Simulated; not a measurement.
# CaO (001) on ZrC(001): work function and capacitance

Aim: how a film of CaO (001) changes the work function of ZrC(001), and how thick it looks to a field.

Calculated with an electronic-structure code; plane-wave DFT, PBE-D3(BJ), built-in PAW (set soft_1); PAW set soft_1, in the first sound run; inputs show where later runs differ.

**1. Starting point**

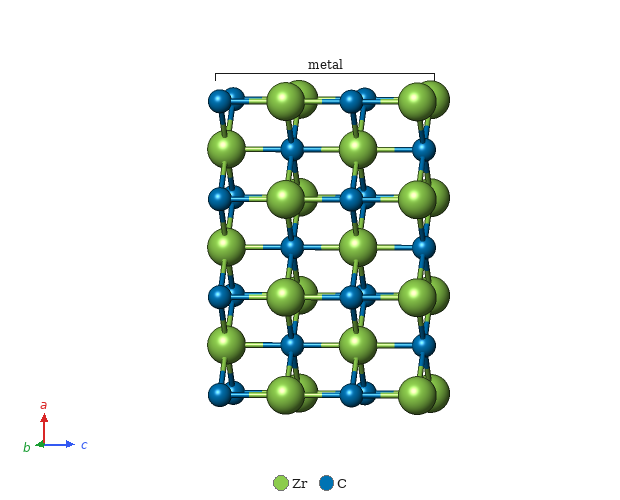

The cell as given, from the side, with the c axis across the page (zirconium green, carbon blue). 3×1×1 cells are drawn. Some periodic images of atoms are drawn too.

The cell holds 8 atoms: 4 Zr and 4 C. Its edges and angles: a = 3.401 Å, b = 3.401 Å, c = 24.921 Å, α = 90.0°, β = 90.0°, γ = 90.0°. Vacuum lies along c.

As a file:

```cif
data_structure
_symmetry_space_group_name_H-M 'P 1'
_symmetry_Int_Tables_number 1
_cell_length_a 3.4012
_cell_length_b 3.4012
_cell_length_c 24.9207
_cell_angle_alpha 90.000
_cell_angle_beta 90.000
_cell_angle_gamma 90.000
_cell_volume 288.28
loop_
_atom_site_label
_atom_site_type_symbol
_atom_site_fract_x
_atom_site_fract_y
_atom_site_fract_z
_atom_site_occupancy
Zr1 Zr 0.50000 0.50000 0.36115 1
C2 C 0.00000 0.00000 0.36115 1
Zr3 Zr 0.00000 0.00000 0.45372 1
C4 C 0.50000 0.50000 0.45372 1
Zr5 Zr 0.50000 0.50000 0.54628 1
C6 C 0.00000 0.00000 0.54628 1
Zr7 Zr 0.00000 0.00000 0.63885 1
C8 C 0.50000 0.50000 0.63885 1
```

**2. The bare metal**

The metal alone, strained to the film's lattice, gives the work function from which the change is counted. The dipole correction removes the false field that a one-sided slab makes across the periodic vacuum, so each face gets a flat vacuum level of its own.

input.yaml reads:

```yaml
crystal:
  lattice:
    - [3.40118362, 0.0, 0.0]
    - [0.0, 3.40118362, 0.0]
    - [0.0, 0.0, 24.920721004]
  atoms:
    - { symbol: Zr, position: [0.5, 0.5, 0.3611452493] }
    - { symbol: C, position: [0.0, 0.0, 0.3611452493] }
    - { symbol: Zr, position: [0.0, 0.0, 0.4537150831] }
    - { symbol: C, position: [0.5, 0.5, 0.4537150831] }
    - { symbol: Zr, position: [0.5, 0.5, 0.5462849169] }
    - { symbol: C, position: [0.0, 0.0, 0.5462849169] }
    - { symbol: Zr, position: [0.0, 0.0, 0.6388547507] }
    - { symbol: C, position: [0.5, 0.5, 0.6388547507] }
kpoints:
  mp_grid: { grid: [10, 10, 1] }
hamiltonian:
  xc: pbe
  dispersion: d3bj
  pseudopotentials: { kind: paw, paw: { folder: soft_1 } }
scf:
  occupations: { method: fermi_dirac, width: 0.1 }
  convergence: { dr2_threshold: 1.0e-09 }
efield:
  axis: 3
  dipole_correction: true
  ramp_position: 0.97
  ramp_width: 0.06
relax:
  f_tol: 0.01
  max_steps: 90
  constraints: [{ sites: [0, 1, 2, 3] }]
output:
  write_potential: true
  write_density: true
  volumetric_format: npy
```

Command:

```bash
$ dft run input.yaml --threads 4 --pin off --max-ram 8192MiB --backend cpu --events-out ev --progress --plain --runs-dir out
```

Then come: film on the metal, relaxed, 10 atoms, units 1; single point, 10 atoms, units 1, field 0.1 V/Å; single point, 10 atoms, units 1, field -0.1 V/Å; film on the metal, relaxed, 12 atoms, units 2; atoms held, 12 atoms, units 2, field 0.1 V/Å; single point, 12 atoms, units 2, field -0.1 V/Å; film on the metal, relaxed, 14 atoms, units 3; atoms held, 14 atoms, units 3, field 0.1 V/Å; atoms held, 14 atoms, units 3, field -0.1 V/Å; film on the metal, relaxed, 18 atoms, units 5; atoms held, 18 atoms, units 5, field 0.1 V/Å; single point, 18 atoms, units 5, field -0.1 V/Å; work function against thickness; A changed input; varying the input.

Q: Predict the work function with 5 units.

The thickest film changes the work function by -0.26 eV, to 3.74 eV; no ε of the film was obtained. The change is set by the first layers and then levels off. The widest gap between atomic planes reaches 4.2 Å, so the film is hardly bound, and thickness and slope follow that gap as much as the film.

```
work function of the strained metal : 4.00 eV
work function with 1 unit           : 3.83 eV
work function with 2 units          : 3.68 eV
work function with 3 units          : 3.76 eV
work function with 5 units          : 3.74 eV
```

In some field runs the program warns of electrons in the vacuum, so the response of those films is left out. Film thickness counts from the metal's top layer to the film's top atom, and the fit includes the thinnest film, which has no interior. The metal is strained by 2.3 % against its tabulated lattice to fit the film, and one registry was run.

Measured cost of this study's runs, whether or not they are used above (k-mesh 10×10×1, cutoff 420 eV), all on 4 threads of Arm Neoverse V1, shared host:

| run | level | formula | atoms | runs | wall time |
| --- | --- | --- | --- | --- | --- |
| relaxation of atoms | PBE-D3(BJ) | ZrC | 8 | 1 | 37 s |
| relaxation of atoms | PBE-D3(BJ) | CaZr4C4O | 10 | 1 | 92 s |
| SCF | PBE-D3(BJ) | CaZr4C4O | 10 | 2 | 28 to 29 s each |
| relaxation of atoms and DOS | PBE-D3(BJ) | CaZr2C2O | 12 | 1 | 2.3 min |
| SCF | PBE-D3(BJ) | CaZr2C2O | 12 | 2 | 41 to 49 s each |
| relaxation of atoms | PBE-D3(BJ) | Ca3Zr4C4O3 | 14 | 1 | 2.9 min |
| SCF | PBE-D3(BJ) | Ca3Zr4C4O3 | 14 | 2 | 58 to 70 s each |
| relaxation of atoms | PBE-D3(BJ) | Ca5Zr4C4O5 | 18 | 1 | 4.7 min |
| SCF | PBE-D3(BJ) | Ca5Zr4C4O5 | 18 | 2 | 2.3 to 2.8 min each |
| SCF (altered settings) | PBE-D3(BJ) | CaZr4C4O | 10 | 1 | 31 s |
| SCF (altered settings) | RPBE+D3(BJ) | CaZr4C4O | 10 | 1 | 34 s |

[Logs are printed without paths, hosts, clocks, repeated set-up lines and the standing remarks that a program may print on its own settings, such as how far it seeks lower states.]

[Hosts, paths, dates, database ids (printed as entryN), source tags and the programs' standing remarks are cut or masked in the printed files.]

[Maps of the electrostatic potential energy from the program leave out the sawtooth potential of an applied field or a dipole correction, so their vacuum need not be flat; planar profiles and work functions include it.]
